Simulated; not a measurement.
# NbN/ZnO/Zr, plane by plane

A film of ZnO between NbN and Zr, with empty space beyond the electrodes. The atoms were relaxed with PBE.

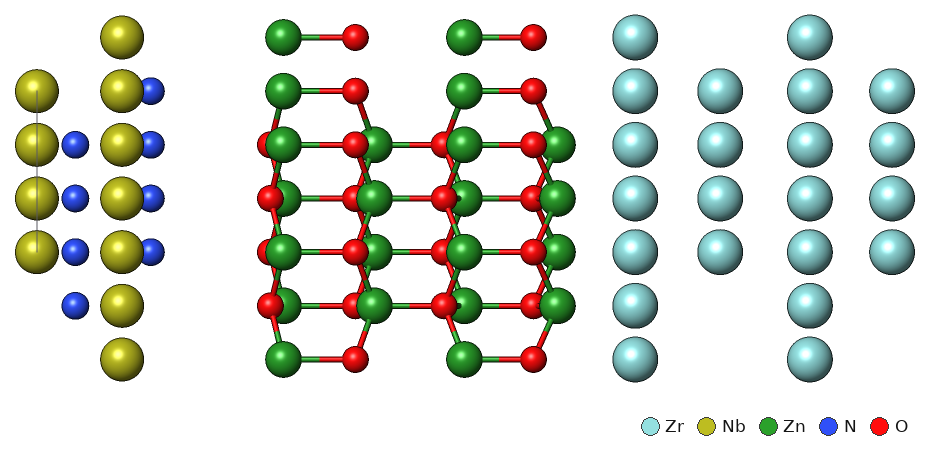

ZnO has the wurtzite structure here. Left to right the picture shows four planes of NbN, eight planes that each hold Zn or O, and four planes of Zr. From its first to its last plane the ZnO film measures 8.58 Å. Next to it the electrodes' nearest planes stand 3.57 Å away on the left and 2.33 Å on the right. To share one net in the plane, the materials are stretched (+) or compressed (−) along the interface: NbN by +2.6 %, ZnO by −2.5 % and Zr by −0.7 %.

```
plane  atoms  distance to the next (Å)
    1   1 Nb                      1.15
    2    1 N                      1.40
    3   1 Nb                      0.86
    4    1 N                      3.57
    5    1 O                      0.39
    6   1 Zn                      2.15
    7    1 O                      0.57
    8   1 Zn                      2.08
    9    1 O                      0.61
   10   1 Zn                      2.06
   11    1 O                      0.72
   12   1 Zn                      2.33
   13   1 Zr                      2.54
   14   1 Zr                      2.68
   15   1 Zr                      2.46
   16   1 Zr
```

Cost of the run (relaxation of atoms, PBE, Zr2NbZn2NO2, 16 atoms, k-mesh 8×8×1, cutoff 420 eV): 2.2 min of wall time on 4 threads of Arm Neoverse V1, shared host.
